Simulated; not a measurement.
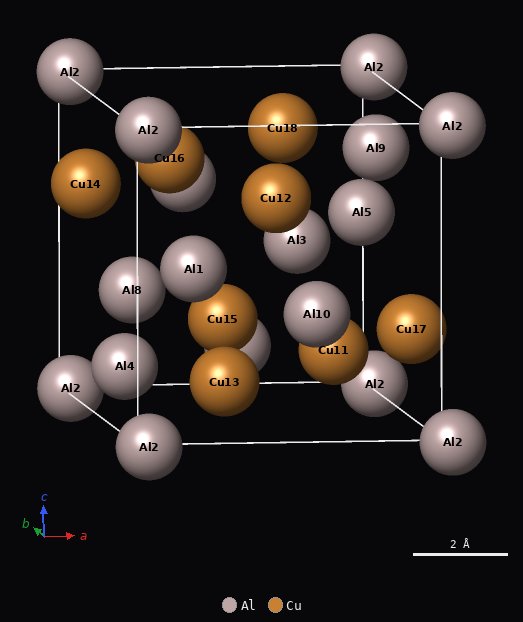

Fig. 1: The structure as given in the input (spheres-only view of the cell of the calculation, seen slightly off an axis; atoms are numbered from 1 in the order of the input). An atom can appear more than once, as a periodic image.

Al₅Cu₄: geometry relaxation (part 1 of 3)

Al₅Cu₄ (P1, 18 atoms in the cell), computed with DFT PBE, scalar-relativistic, plane waves, PAW, no spin polarisation.

The structure was built on a prototype by a generator; it need not be a known phase. It belongs to a series of runs on one base structure; here: 2 of 12 Al atoms taken out at random, relaxed further on a centred mesh. Figures and captions count atoms from 1; the log counts them from 0 in places.

Input file:
```yaml
crystal:
  lattice:
    - [4.0873833798, -0.0107820102, -5.0426283635]
    - [4.0744222519, -0.0231942657, 5.0319754779]
    - [0.029424318, -6.8865537577, 0.0088349847]
  atoms:
    - { symbol: Al, position: [0.2534559425, 0.2668926448, 0.5019719336] }
    - { symbol: Al, position: [0.0331472615, 0.9842020551, 0.9954324512] }
    - { symbol: Al, position: [0.7187720673, 0.7506764114, 0.4958256063] }
    - { symbol: Al, position: [0.0677093263, 0.4280198903, 0.1669765333] }
    - { symbol: Al, position: [0.775950113, 0.1480326521, 0.6947035838] }
    - { symbol: Al, position: [0.5737249353, 0.9507774757, 0.1289550093] }
    - { symbol: Al, position: [0.3308928479, 0.703943073, 0.7044219396] }
    - { symbol: Al, position: [0.1966384606, 0.8313701119, 0.3319741626] }
    - { symbol: Al, position: [0.9283873679, 0.5531649958, 0.8218676676] }
    - { symbol: Al, position: [0.6732302735, 0.3206580577, 0.3426583827] }
    - { symbol: Cu, position: [0.8175982427, 0.6701273928, 0.163232294] }
    - { symbol: Cu, position: [0.5659202963, 0.4212859151, 0.6918641754] }
    - { symbol: Cu, position: [0.337356099, 0.1991952381, 0.1576295933] }
    - { symbol: Cu, position: [0.0690545627, 0.9243402971, 0.6526565262] }
    - { symbol: Cu, position: [0.4296672386, 0.578634999, 0.2845749208] }
    - { symbol: Cu, position: [0.1912439778, 0.328701463, 0.8402654242] }
    - { symbol: Cu, position: [0.9210188192, 0.0745304933, 0.3378801799] }
    - { symbol: Cu, position: [0.6834397837, 0.7922447173, 0.8433880927] }
  symmetry: { detect: false }
basis:
  ecutwfc: 420
kpoints:
  mp_grid: { grid: [3, 3, 3] }
hamiltonian:
  xc: pbe
scf:
  occupations: { method: gaussian, width: 0.1 }
  lower_state_search: "off"
output:
  forces: true
  stress: true
  eigenvalues: true
relax:
  adjacent_minimum: "off"
  f_tol: 0.04
  max_steps: 25
  cell: { stress_tol: 0.3 }
```

Run as:
```bash
dft run input.yaml --threads 4 --pin off --max-ram 9216MiB --backend cpu --events-out ev --progress --plain --runs-dir out
```

What the program printed:
```
Engine: dft, aarch64-unknown-linux-gnu
Pseudopotentials: kind: paw
Pseudopotential: Al, paw, valence charge 3, recommended cutoff 420 eV (normal), Al.paw
Pseudopotential: Cu, paw, valence charge 19, recommended cutoff 420 eV (normal), Cu.paw
Functional definition: PBE
  parameter kappa = 0.804
  parameter beta = 0.06672455060314922
  exchange = pbe_x(kappa = kappa, mu = beta*pi^2/3)
  correlation = pbe_c(beta = beta)
Crystal: 18 atoms, lattice volume = 283.124 Å³
Basis set: ecut = 420 eV, 5531 PW (Γ), exchange–correlation on 90×90×96 points (8 copies of the dense FFT grid, shifted against one another)
Bands: 110, of which v1, the nominal top of the filled ones, is band 91 counted from 1 (90 counted from 0)
Symmetry: 1 space group operations
k-points: 14 of 27 (time reversal used)
Non-local potential: Al, projectors of the file, l = 0: 2, l = 1: 2, l = 2: 1
Non-local potential: Cu, projectors of the file, l = 0: 3, l = 1: 2, l = 2: 3, l = 3: 1
PAW form: soft (Blöchl's): semilocal exchange-correlation on the pseudo side does not see the compensation charge
PAW one-centre angular grid: Al, 110 points (default); XC on 64 Gauss nodes
PAW one-centre angular grid: Cu, 590 points (default); XC on 64 Gauss nodes
Initial density: superposition of atomic densities (neutral atoms: chi_scale 0, normalization atom), corrected by the library's trained network
Initial wavefunctions: pseudopotential atomic-orbital guess
Functional: x = pbe(κ = 0.804, μ = 0.2195149727645171), c = pbe(β = 0.06672455060314922)
SCF iter   1: F=—  HF=-58378.036366 eV  |F-HF|=—  |Δ(HF+E_count)|=         —  Δρ=2.58e-3  dr2=2.66e-2  ethr=1.77e-3  ⟨swp⟩=7.5  Hψ=6533  notcnv=0  defer=25
preconditioner: auto → Kerker (q_TF=auto, 2.535 Å⁻¹)  [metal: Δε(μ)=0.082 eV  Ē_g=6.980 eV  σ=0.100 eV  W_gap=0.43  n_scr=74 (ndim 8)  ℏωp=24.0 eV  f_vac=0.001  D(μ)=4.54/eV (n_scr^D=22)]
SCF iter   2: F=—  HF=-58378.039861 eV  |F-HF|=—  |Δ(HF+E_count)|=   3.50e-3  Δρ=1.63e-3  dr2=1.11e-2  ethr=1.46e-5  ⟨swp⟩=2.0  Hψ=2540  notcnv=0  defer=30
SCF iter   3: F=—  HF=-58378.038767 eV  |F-HF|=—  |Δ(HF+E_count)|=   1.09e-3  Δρ=1.39e-3  dr2=5.20e-3  ethr=6.08e-6  ⟨swp⟩=2.0  Hψ=2146  notcnv=0  defer=30
SCF iter   4: F=—  HF=-58378.037647 eV  |F-HF|=—  |Δ(HF+E_count)|=   1.12e-3  Δρ=2.54e-4  dr2=2.80e-4  ethr=2.86e-6  ⟨swp⟩=2.0  Hψ=2087  notcnv=0  defer=30
SCF iter   5: F=—  HF=-58378.037620 eV  |F-HF|=—  |Δ(HF+E_count)|=   2.75e-5  Δρ=1.46e-4  dr2=8.16e-5  ethr=1.54e-7  ⟨swp⟩=2.0  Hψ=2185  notcnv=0  defer=30
SCF iter   6: F=—  HF=-58378.037569 eV  |F-HF|=—  |Δ(HF+E_count)|=   5.10e-5  Δρ=1.46e-4  dr2=4.19e-5  ethr=4.48e-8  ⟨swp⟩=2.0  Hψ=2547  notcnv=0  defer=30
SCF iter   7: F=—  HF=-58378.037561 eV  |F-HF|=—  |Δ(HF+E_count)|=   7.48e-6  Δρ=2.26e-5  dr2=4.52e-6  ethr=2.30e-8  ⟨swp⟩=2.0  Hψ=2609  notcnv=0  defer=30
SCF iter   8: F=—  HF=-58378.037561 eV  |F-HF|=—  |Δ(HF+E_count)|=   4.27e-8  Δρ=1.67e-5  dr2=8.69e-7  ethr=2.49e-9  ⟨swp⟩=2.0  Hψ=2180  notcnv=0  defer=30
SCF iter   9: F=—  HF=-58378.037561 eV  |F-HF|=—  |Δ(HF+E_count)|=   7.54e-8  Δρ=5.29e-6  dr2=1.25e-7  ethr=4.77e-10  ⟨swp⟩=2.0  Hψ=2070  notcnv=0  defer=30
SCF iter  10: F=—  HF=-58378.037561 eV  |F-HF|=—  |Δ(HF+E_count)|=   9.69e-9  Δρ=7.30e-6  dr2=1.14e-7  ethr=5.49e-11  ⟨swp⟩=10.5  Hψ=6766  notcnv=0
SCF iter  11: F=-58378.037561 eV  HF=-58378.037561 eV  |F-HF|=5.00e-9  |Δ(HF+E_count)|=   2.10e-8  Δρ=1.25e-6  dr2=8.22e-9  ethr=5.49e-11  ⟨swp⟩=2.0  Hψ=4544  notcnv=0
SCF 1 converged in 11 iterations: F = -58378.037561 eV  dr2 = 8.22e-9
  greatest PAW one-centre occupation: 1.000 electrons in one spin orbital (limit 2), on the Cu atom at site 11 (counted from 0), in its partial waves of l = 0
relax step   1: F+E_penalty+E_count = -58378.03756131 eV  Δ(F+E_penalty+E_count) = +0.000e0 eV  max|allowed force component| = 2.743e-1 eV/Å  Δτ_max = 0.0000 Å  P = +0.172 GPa  Ω = 283.124 Å³  (11 SCF iters, dr2 threshold 1.00e-7 eV, accepted)
Crystal: 18 atoms, lattice volume = 284.052 Å³
Basis set: ecut = 420 eV, 5545 PW (Γ), exchange–correlation on 90×90×96 points (8 copies of the dense FFT grid, shifted against one another)
Initial density: handed on by an earlier stage of this run
Initial wavefunctions: those handed on with the density
iter 1 solved again at ethr=8.85e-6 eV; its pass at ethr=3.10e-3 eV (dr2=1.61e-2 eV) is discarded
SCF iter   1: F=—  HF=-58378.120570 eV  |F-HF|=—  |Δ(HF+E_count)|=         —  Δρ=2.62e-3  dr2=1.61e-2  ethr=8.85e-6  ⟨swp⟩=2.2  Hψ=6382  notcnv=0
preconditioner: auto → Kerker (q_TF=auto, 2.533 Å⁻¹)  [metal: Δε(μ)=0.064 eV  Ē_g=6.984 eV  σ=0.100 eV  W_gap=0.34  n_scr=74 (ndim 8)  ℏωp=23.9 eV  f_vac=0.001  D(μ)=4.09/eV (n_scr^D=22)]
SCF iter   2: F=—  HF=-58378.116498 eV  |F-HF|=—  |Δ(HF+E_count)|=   4.07e-3  Δρ=1.46e-3  dr2=5.81e-3  ethr=8.85e-6  ⟨swp⟩=1.0  Hψ=1540  notcnv=0
SCF iter   3: F=—  HF=-58378.114736 eV  |F-HF|=—  |Δ(HF+E_count)|=   1.76e-3  Δρ=6.37e-4  dr2=9.24e-4  ethr=3.19e-6  ⟨swp⟩=2.1  Hψ=2437  notcnv=0
SCF iter   4: F=—  HF=-58378.114476 eV  |F-HF|=—  |Δ(HF+E_count)|=   2.60e-4  Δρ=1.72e-4  dr2=1.38e-4  ethr=5.08e-7  ⟨swp⟩=2.0  Hψ=2176  notcnv=0
SCF iter   5: F=—  HF=-58378.114452 eV  |F-HF|=—  |Δ(HF+E_count)|=   2.45e-5  Δρ=3.64e-5  dr2=9.68e-6  ethr=7.60e-8  ⟨swp⟩=2.5  Hψ=2305  notcnv=0
SCF iter   6: F=—  HF=-58378.114451 eV  |F-HF|=—  |Δ(HF+E_count)|=   6.40e-7  Δρ=3.24e-5  dr2=2.54e-6  ethr=9.89e-10  ⟨swp⟩=8.7  Hψ=7124  notcnv=0
SCF iter   7: F=-58378.114450 eV  HF=-58378.114451 eV  |F-HF|=1.12e-6  |Δ(HF+E_count)|=   2.56e-7  Δρ=2.04e-5  dr2=1.12e-6  ethr=9.89e-10  ⟨swp⟩=5.0  Hψ=5612  notcnv=0
SCF 2 converged in 7 iterations: F = -58378.114450 eV  dr2 = 1.12e-6
relax step   2: F+E_penalty+E_count = -58378.11444980 eV  Δ(F+E_penalty+E_count) = -7.689e-2 eV  max|allowed force component| = 1.230e-1 eV/Å  Δτ_max = 0.0420 Å  P = +0.075 GPa  Ω = 284.052 Å³  energy of the carried Pulay correction = -3.730e-4 eV  (7 SCF iters, dr2 threshold 1.80e-6 eV, accepted)
Crystal: 18 atoms, lattice volume = 284.917 Å³
Basis set: ecut = 420 eV, 5549 PW (Γ), exchange–correlation on 90×90×96 points (8 copies of the dense FFT grid, shifted against one another)
iter 1 solved again at ethr=2.02e-5 eV; its pass at ethr=3.10e-3 eV (dr2=3.67e-2 eV) is discarded
SCF iter   1: F=—  HF=-58378.159077 eV  |F-HF|=—  |Δ(HF+E_count)|=         —  Δρ=4.44e-3  dr2=3.68e-2  ethr=2.02e-5  ⟨swp⟩=1.9  Hψ=6472  notcnv=0
preconditioner: auto → Kerker (q_TF=auto, 2.532 Å⁻¹)  [metal: Δε(μ)=0.031 eV  Ē_g=6.984 eV  σ=0.100 eV  W_gap=0.17  n_scr=74 (ndim 8)  ℏωp=23.9 eV  f_vac=0.002  D(μ)=4.28/eV (n_scr^D=22)]
SCF iter   2: F=—  HF=-58378.147947 eV  |F-HF|=—  |Δ(HF+E_count)|=   1.11e-2  Δρ=2.44e-3  dr2=1.27e-2  ethr=2.02e-5  ⟨swp⟩=1.0  Hψ=1557  notcnv=0
SCF iter   3: F=—  HF=-58378.143452 eV  |F-HF|=—  |Δ(HF+E_count)|=   4.49e-3  Δρ=8.82e-4  dr2=1.69e-3  ethr=6.97e-6  ⟨swp⟩=2.1  Hψ=2610  notcnv=0
SCF iter   4: F=—  HF=-58378.143114 eV  |F-HF|=—  |Δ(HF+E_count)|=   3.37e-4  Δρ=2.40e-4  dr2=3.03e-4  ethr=9.28e-7  ⟨swp⟩=2.0  Hψ=2689  notcnv=0
SCF iter   5: F=—  HF=-58378.143005 eV  |F-HF|=—  |Δ(HF+E_count)|=   1.09e-4  Δρ=5.11e-5  dr2=2.62e-5  ethr=1.67e-7  ⟨swp⟩=2.1  Hψ=1678  notcnv=0
SCF iter   6: F=—  HF=-58378.143002 eV  |F-HF|=—  |Δ(HF+E_count)|=   2.73e-6  Δρ=3.32e-5  dr2=3.78e-6  ethr=1.44e-8  ⟨swp⟩=2.1  Hψ=2290  notcnv=0
SCF iter   7: F=—  HF=-58378.143002 eV  |F-HF|=—  |Δ(HF+E_count)|=   1.07e-7  Δρ=3.89e-5  dr2=3.40e-6  ethr=8.66e-10  ⟨swp⟩=8.5  Hψ=7420  notcnv=0
SCF iter   8: F=-58378.143002 eV  HF=-58378.143002 eV  |F-HF|=6.83e-8  |Δ(HF+E_count)|=   5.91e-7  Δρ=5.16e-6  dr2=2.24e-7  ethr=8.66e-10  ⟨swp⟩=3.1  Hψ=5534  notcnv=0
SCF 3 converged in 8 iterations: F = -58378.143002 eV  dr2 = 2.24e-7
relax step   3: F+E_penalty+E_count = -58378.14300151 eV  Δ(F+E_penalty+E_count) = -2.855e-2 eV  max|allowed force component| = 7.881e-2 eV/Å  Δτ_max = 0.0641 Å  P = +0.075 GPa  Ω = 284.917 Å³  energy of the carried Pulay correction = -7.199e-4 eV  (8 SCF iters, dr2 threshold 1.58e-6 eV, accepted)
Crystal: 18 atoms, lattice volume = 286.021 Å³
Basis set: ecut = 420 eV, 5559 PW (Γ), exchange–correlation on 90×90×96 points (8 copies of the dense FFT grid, shifted against one another)
iter 1 solved again at ethr=9.77e-5 eV; its pass at ethr=3.10e-3 eV (dr2=1.78e-1 eV) is discarded
SCF iter   1: F=—  HF=-58378.211629 eV  |F-HF|=—  |Δ(HF+E_count)|=         —  Δρ=1.02e-2  dr2=1.77e-1  ethr=9.77e-5  ⟨swp⟩=2.0  Hψ=6166  notcnv=0
preconditioner: auto → Kerker (q_TF=auto, 2.530 Å⁻¹)  [metal: Δε(μ)=0.031 eV  Ē_g=6.975 eV  σ=0.100 eV  W_gap=0.17  n_scr=74 (ndim 8)  ℏωp=23.9 eV  f_vac=0.003  D(μ)=4.34/eV (n_scr^D=22)]
SCF iter   2: F=—  HF=-58378.164809 eV  |F-HF|=—  |Δ(HF+E_count)|=   4.68e-2  Δρ=4.55e-3  dr2=3.87e-2  ethr=9.75e-5  ⟨swp⟩=2.1  Hψ=2543  notcnv=0
SCF iter   3: F=—  HF=-58378.150403 eV  |F-HF|=—  |Δ(HF+E_count)|=   1.44e-2  Δρ=2.55e-3  dr2=1.30e-2  ethr=2.13e-5  ⟨swp⟩=2.0  Hψ=2765  notcnv=0
SCF iter   4: F=—  HF=-58378.147645 eV  |F-HF|=—  |Δ(HF+E_count)|=   2.76e-3  Δρ=4.19e-4  dr2=6.28e-4  ethr=7.15e-6  ⟨swp⟩=2.0  Hψ=2702  notcnv=0
SCF iter   5: F=—  HF=-58378.147629 eV  |F-HF|=—  |Δ(HF+E_count)|=   1.62e-5  Δρ=9.25e-5  dr2=4.57e-5  ethr=3.45e-7  ⟨swp⟩=2.2  Hψ=1880  notcnv=0
SCF iter   6: F=—  HF=-58378.147610 eV  |F-HF|=—  |Δ(HF+E_count)|=   1.88e-5  Δρ=1.01e-4  dr2=2.22e-5  ethr=2.51e-8  ⟨swp⟩=2.0  Hψ=2524  notcnv=0
SCF iter   7: F=—  HF=-58378.147606 eV  |F-HF|=—  |Δ(HF+E_count)|=   4.27e-6  Δρ=3.91e-5  dr2=4.59e-6  ethr=1.22e-8  ⟨swp⟩=2.0  Hψ=2631  notcnv=0
SCF iter   8: F=—  HF=-58378.147606 eV  |F-HF|=—  |Δ(HF+E_count)|=   5.35e-7  Δρ=9.95e-6  dr2=6.00e-7  ethr=2.52e-9  ⟨swp⟩=2.4  Hψ=2288  notcnv=0
SCF iter   9: F=-58378.147606 eV  HF=-58378.147606 eV  |F-HF|=4.52e-8  |Δ(HF+E_count)|=   1.45e-8  Δρ=4.19e-6  dr2=1.25e-7  ethr=2.13e-10  ⟨swp⟩=7.5  Hψ=5891  notcnv=0
SCF 4 converged in 9 iterations: F = -58378.147606 eV  dr2 = 1.25e-7
relax step   4: F+E_penalty+E_count = -58378.14760551 eV  Δ(F+E_penalty+E_count) = -4.604e-3 eV  max|allowed force component| = 1.004e-1 eV/Å  Δτ_max = 0.1249 Å  P = -0.044 GPa  Ω = 286.021 Å³  energy of the carried Pulay correction = -1.161e-3 eV  (9 SCF iters, dr2 threshold 3.88e-7 eV, accepted)
Crystal: 18 atoms, lattice volume = 285.752 Å³
Basis set: ecut = 420 eV, 5551 PW (Γ), exchange–correlation on 90×90×96 points (8 copies of the dense FFT grid, shifted against one another)
iter 1 solved again at ethr=9.62e-6 eV; its pass at ethr=3.10e-3 eV (dr2=1.75e-2 eV) is discarded
```

Timing: the PBE cell relaxation behind this (18 atoms in its input) took 2.3 min of wall time on 4 threads of Arm Neoverse V1, with a peak memory of 1.1 GiB. The host was shared, so the time is rough. The program was a development build.
